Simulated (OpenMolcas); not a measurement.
**Single-point calculation, with input and output: SiH (charge +1)**

- system: SiH, charge +1
- method: HF/cc-pVDZ, RHF (OpenMolcas 26.06)

The geometry is that of the parent species in another charge or spin state. The geometry comes from this level: GFN2-xTB.

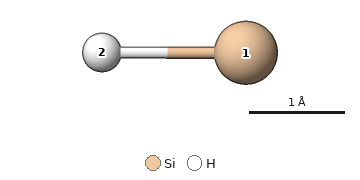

Figure 1. The input geometry (ball-and-stick view, seen on its broad side; atoms are numbered from 1 in the order of the input).

Input file
```
&gateway
  baslib = $CurrDir
  coord = coord.xyz
  basis = cc-pVDZ
  group = NoSym

&seward

&scf
  charge = 1
  prorbitals = 1 1
```

File coord.xyz
```
2

Si     0.000000     0.000000     0.000000
H      0.000000     0.000000     1.516560
```

Run as:
```bash
export MOLCAS_MEM=1860
pymolcas step1.inp > step1.log
```

What the program printed
```
--- Start Module: gateway ---

                                              &GATEWAY

                       available to each process: 1.9 GB of memory, 1 thread

 Basis Set     1 Label: SI.CC-PVDZ
 Basis set is read from library:.
 basistype.tbl is not found

 Basis Set     2 Label: H.CC-PVDZ
 Basis set is read from library:.
 basistype.tbl is not found

++    Symmetry information:
      ---------------------

                    Character Table for C1

                             E
                    a        1  x, y, xy, Rz, z, xz, Ry, yz, Rx, I
--

++    Basis set information:
      ----------------------

      Basis set label: SI.CC-PVDZ.........

      Electronic valence basis set:
      ------------------
      Associated Effective Charge  14.000000 au
      Associated Actual Charge     14.000000 au
      Nuclear Model: Point charge

      Shell  nPrim  nBasis  Cartesian Spherical Contaminant
         s      12       4        X
         p       8       3        X
         d       1       1                 X

      Basis set label: H.CC-PVDZ.........

      Electronic valence basis set:
      ------------------
      Associated Effective Charge   1.000000 au
      Associated Actual Charge      1.000000 au
      Nuclear Model: Point charge

      Shell  nPrim  nBasis  Cartesian Spherical Contaminant
         s       4       2        X
         p       1       1        X
--

++    Molecular structure info:
      -------------------------

                    ************************************************
                    **** Cartesian Coordinates / bohr, angstrom ****
                    ************************************************

     Center  Label                x              y              z                     x              y              z
        1      SI1              0.000000       0.000000       0.000000              0.000000       0.000000       0.000000
        2      H2               0.000000       0.000000       2.865883              0.000000       0.000000       1.516560
--

            Nuclear Potential Energy              4.88505628 au

--- Stop Module: gateway /rc=_RC_ALL_IS_WELL_ ---

--- Start Module: seward ---

                                              &SEWARD

                       available to each process: 1.9 GB of memory, 1 thread

               SEWARD will generate:
                  Multipole Moment integrals up to order  2
                  Kinetic Energy integrals
                  Nuclear Attraction integrals (point charge)
                  One-Electron Hamiltonian integrals
                  Velocity integrals
                  Orbital angular momentum around (  0.0000   0.0000   0.0996 )
                  Velocity quadrupole around (  0.0000   0.0000   0.0996 )
                  Two-Electron Repulsion integrals

                   Integrals are discarded if absolute value <: 1.00E-14
                   Integral cutoff threshold is set to       <: 1.00E-16

            Nuclear Potential Energy              4.88505628 au

      Basis set specifications :
      Symmetry species         a
      Basis functions           23

--- Stop Module: seward /rc=_RC_ALL_IS_WELL_ ---

--- Start Module: scf ---

                                                &SCF

                       available to each process: 1.9 GB of memory, 1 thread

++    Input section:
      --------------

      Header of the integral files:

      Cartesian coordinates in angstrom:
      -----------------------------------------------------
      No.  Label        X            Y            Z
      -----------------------------------------------------
       1   SI1        0.00000000   0.00000000   0.00000000
       2   H2         0.00000000   0.00000000   1.51656000
      -----------------------------------------------------
      Nuclear repulsion energy =    4.88505628
--

++    Orbital specifications:
      -----------------------

      Symmetry species               1
                                     a
      Frozen orbitals                0
      Aufbau                         7
      Start temperature = 0.500
      End temperature   = 0.010
      Temperature Factor= 0.460
      Deleted orbitals               0
      Total number of orbitals      23
      Number of basis functions     23
--

      Molecular charge                           1.000

++    Optimization specifications:
      ----------------------------

      SCF Algorithm: Conventional
      Minimized density differences are used
      Number of density matrices in core                 5
      Maximum number of NDDO SCF iterations            400
      Maximum number of HF SCF iterations              400
      Threshold for SCF energy change             1.00E-09
      Threshold for density matrix                1.00E-04
      Threshold for Fock matrix                   1.50E-04
      Threshold for linear dependence             1.00E-09
      Threshold at which DIIS is turned on        1.50E-01
      Maximum depth in the DIIS procedure                5
      Maximum depth in the BFGS Hessian update          30
      Threshold at which QNR/C2DIIS is turned on  7.50E-02
      Threshold for Norm(delta) (QNR/C2DIIS)      1.00E-03
      All orbitals punched on: SCFORB
--

      Input vectors read from INPORB
      Orbital file label: *Guess orbitals

++ Convergence information
                                   SCF        iterations: Energy and convergence statistics

Iter     Tot. SCF        One-elec.       Two-elec.     Energy      Max Dij or  Max Fij      DNorm      TNorm      AccCon     Time
         Energy          Energy          Energy        Change      Delta Norm                                                in Sec.
   1  -288.137563312  -403.676041902   110.653422312   0.00E+00    1.10E-01*   3.22E-01*    5.56E+00   5.28E+01   None         0.
   2  -288.130688157  -404.033458166   111.017713732   6.88E-03*   1.10E-01*   1.92E-14     4.64E+00   5.29E+01   EDIIS        0.
   3  -288.774486215  -405.199559835   111.540017344  -6.44E-01*   3.60E-02*   4.99E-02*    2.31E+00   5.30E+01   EDIIS        0.
   4  -289.062307610  -405.617127533   111.669763646  -2.88E-01*   2.82E-02*   1.93E-02*    1.19E+00   5.31E+01   EDIIS        0.
   5  -289.153741793  -405.865266288   111.826468218  -9.14E-02*   1.50E-02*   8.67E-03*    2.93E-01   5.31E+01   EDIIS        0.
   6  -289.154452431  -405.917032149   111.877523441  -7.11E-04*   3.27E-03*   1.53E-03*    5.48E-02   5.31E+01   EDIIS        0.

       Fermi aufbau procedure completed!
      nOcc=    7

   7  -289.154470729  -405.920695930   111.881168924  -1.83E-05*   2.34E-04*   5.31E-04*    1.63E-02   5.31E+01   c2DIIS       0.
   8  -289.154472449  -405.921537432   111.882008706  -1.72E-06*   4.71E-05    2.24E-05     1.20E-03   5.31E+01   QNRc2DIIS    0.
   9  -289.154472454  -405.921470981   111.881942249  -5.33E-09*   2.07E-05    7.66E-06     1.47E-04   5.31E+01   QNRc2DIIS    0.
  10  -289.154472455  -405.921459608   111.881930876  -5.29E-10    1.20E-06    4.83E-07     1.76E-05   5.31E+01   QNRc2DIIS    0.

       Convergence after  10 Iterations
--

 *****************************************************************************************************************************
 *                                             SCF/KS-DFT Program, Final results                                             *
 *                                                       Final Results                                                       *
 *****************************************************************************************************************************

::    Total SCF energy                               -289.1544724549
      One-electron energy                            -405.9214596083
      Two-electron energy                             111.8819308763
      Nuclear repulsion energy                          4.8850562771
      Kinetic energy (interpolated)                   289.0601669729
      Virial theorem                                    1.0003262486
      Total spin, S(S+1)                                0.0000000000
      Total spin, S                                     0.0000000000
      Max non-diagonal density matrix element           0.0000016116
      Max non-diagonal Fock matrix element              0.0000001764

      All orbitals with orbital energies smaller than  E(LUMO)+0.5 are printed

++    Molecular orbitals:
      -------------------

      Title: SCF orbitals

      Molecular orbitals for symmetry species 1: a

          Orbital            1         2         3         4         5         6         7         8         9        10
          Energy          -69.1712   -6.5068   -4.6065   -4.6065   -4.6039   -0.9229   -0.6610   -0.2562   -0.2562   -0.0597
          Occ. No.          2.0000    2.0000    2.0000    2.0000    2.0000    2.0000    2.0000    0.0000    0.0000    0.0000

          Orbital           11        12        13        14
          Energy            0.1161    0.1896    0.2157    0.2157
          Occ. No.          0.0000    0.0000    0.0000    0.0000

--

++    Molecular charges:
      ------------------

      Mulliken charges per centre and basis function type
      ---------------------------------------------------

                SI1     H2
      1s       5.8841  0.9706
      2px      2.0000 -0.0000
      2pz      3.0619  0.0140
      2py      2.0000 -0.0000
      3d2+     0.0000  0.0000
      3d1+     0.0000  0.0000
      3d0      0.0694  0.0000
      3d1-     0.0000  0.0000
      3d2-     0.0000  0.0000
      Total   13.0154  0.9846

      N-E      0.9846  0.0154

      Total electronic charge=   14.000000

      Total            charge=    1.000000
--

++    Molecular properties:
      ---------------------

      Charge (e):
                      =    1.0000
      Dipole Moment (debye):
      Origin of the operator (angstrom)=    0.0000    0.0000    0.0527
                   X=  8.1948E-16               Y= -3.2472E-16               Z=  5.8128E-01           Total=  5.8128E-01
      Center of Charge (angstrom)
                     X=    0.00000000               Y=   -0.00000000               Z=    0.17375137
      Quadrupole Moment (debye*angstrom):
      Origin of the operator (angstrom)=    0.0000    0.0000    0.0527
                  XX= -8.5565E+00              XY=  6.1675E-16              XZ= -3.5037E-16              YY= -8.5565E+00
                  YZ=  8.3185E-17              ZZ= -1.2203E+01
      In traceless form (debye*angstrom)
                  XX=  1.8232E+00              XY=  9.2512E-16              XZ= -5.2556E-16              YY=  1.8232E+00
                  YZ=  1.2478E-16              ZZ= -3.6464E+00
--

--- Stop Module: scf /rc=_RC_ALL_IS_WELL_ ---

.##################.
.# Happy landing! #.
.##################.

    Timing: Wall=2.02 User=1.42 System=0.56
```

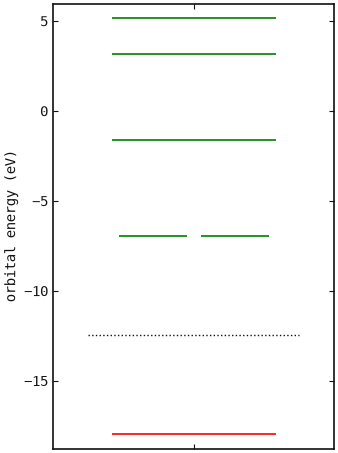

Figure 2. Orbital energies near the frontier; the dotted line parts filled from empty levels, and levels within 0.02 eV of each other stand side by side. Highest filled −17.99 eV, lowest empty −6.97 eV, 11.02 eV apart.

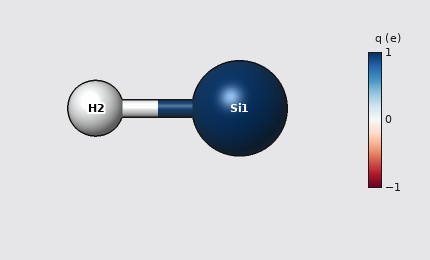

Figure 3. Mulliken charges, as the colour of each atom (ball-and-stick view, seen on its broad side; atoms are numbered from 1 in the order of the input). By element: Si +0.98 and H +0.02 e.

Key numbers

| quantity | value |
| --- | --- |
| outcome | converged |
| total energy | −289.154472 hartree |
| basis functions | 23 |
| HOMO | −17.99 eV |
| LUMO | −6.97 eV |
| hardware | 1 thread of AMD EPYC (Zen 3), 32 GiB of memory available, shared host |
| wall time | 2.3 s |
| peak memory | 0.37 GiB |
